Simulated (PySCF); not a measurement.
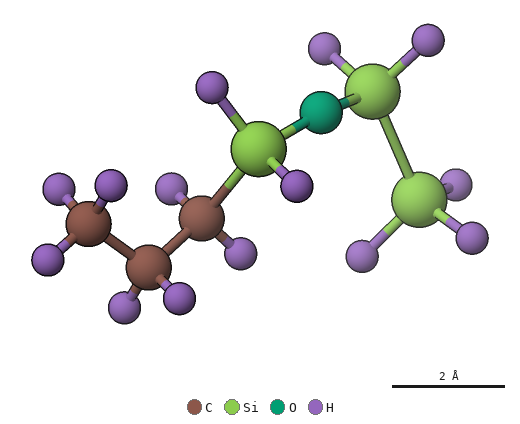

Starting structure of C₃H₁₄OSi₃. Style: ball-and-stick. Shown at a tilt.

The start comes from GFN2-xTB. Its atoms were then displaced at random by about 0.01 Å.

Computed with PySCF, PBE0-D3(BJ)/def2-SVP geometry optimisation, gas phase.

```xyz
21

C    -3.3284   -0.2366   -0.1785
C    -2.1919   -1.1176    0.2063
C    -0.8530   -0.5394   -0.2109
Si   -0.3447    1.1058    0.6385
O     1.1678    1.4432    0.3064
Si    2.6654    1.3589   -0.3075
Si    3.5650   -0.7125    0.1956
H    -3.2838    0.7367    0.3514
H    -3.3232    0.0076   -1.2298
H    -4.3011   -0.6925    0.0568
H    -2.2101   -1.2716    1.2982
H    -2.3161   -2.0895   -0.2579
H    -0.0869   -1.2653    0.0158
H    -0.8378   -0.4077   -1.2811
H    -1.1407    2.2364    0.1330
H    -0.4472    1.0039    2.1083
H     3.3502    2.5157    0.3001
H     2.5147    1.6288   -1.7373
H     2.7063   -1.8555   -0.1931
H     3.8089   -0.9100    1.6275
H     4.8154   -0.9167   -0.5093
```

### Where does the relaxation end?

The atom that moves furthest after the best rigid fit is H20 (0.42 Å). By element the largest moves are H 0.42 Å, O 0.24 Å, Si 0.19 Å, C 0.15 Å. Among the contacts that change: Si4–O5 1.585 → 1.663 Å, Si7–H21 1.450 → 1.497 Å, C3–Si4 1.920 → 1.881 Å, Si6–Si7 2.314 → 2.351 Å. Among the angles between lasting bonds that change: Si4–O5–Si6 161.8° → 149.4°, Si7–Si6–H17 115.6° → 109.0°, O5–Si6–H18 105.4° → 110.5°. After 12 geometry steps the energy has fallen by 8.96 kcal/mol. The run took 3.8 min on 1 thread of Arm Neoverse V1, with other jobs on the host.

History of the run:

| step | E − E(0), kcal/mol |
| --- | --- |
| 0 | 0.00 |
| 1 | -8.48 |
| 2 | -8.67 |
| 3 | -8.71 |
| 4 | -8.74 |
| 5 | -8.81 |
| 6 | -8.86 |
| 7 | -8.92 |
| 8 | -8.94 |
| 9 | -8.94 |
| 10 | -8.95 |
| 11 | -8.96 |
| 12 | -8.96 |

The structure at the end:

```xyz
21

C    -3.3140   -0.3056   -0.1224
C    -2.0639   -1.1127    0.1975
C    -0.7570   -0.4258   -0.2067
Si   -0.4042    1.2150    0.6430
O     1.1705    1.6720    0.3670
Si    2.6406    1.3689   -0.3313
Si    3.3965   -0.7962    0.1872
H    -3.3495    0.6415    0.4404
H    -3.3614   -0.0505   -1.1935
H    -4.2270   -0.8671    0.1271
H    -2.0387   -1.3345    1.2789
H    -2.1273   -2.0937   -0.3034
H     0.0982   -1.0907    0.0078
H    -0.7358   -0.2526   -1.2985
H    -1.2889    2.3059    0.1360
H    -0.6057    1.0787    2.1186
H     3.6256    2.3641    0.1884
H     2.5585    1.5302   -1.8183
H     2.5198   -1.8444   -0.4234
H     3.4043   -0.9967    1.6701
H     4.7882   -0.9833   -0.3322
```

The end point in the same view:

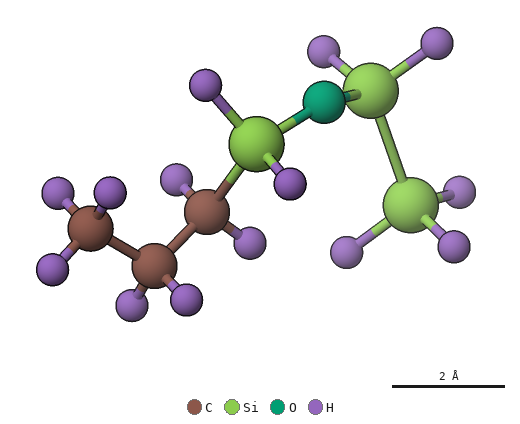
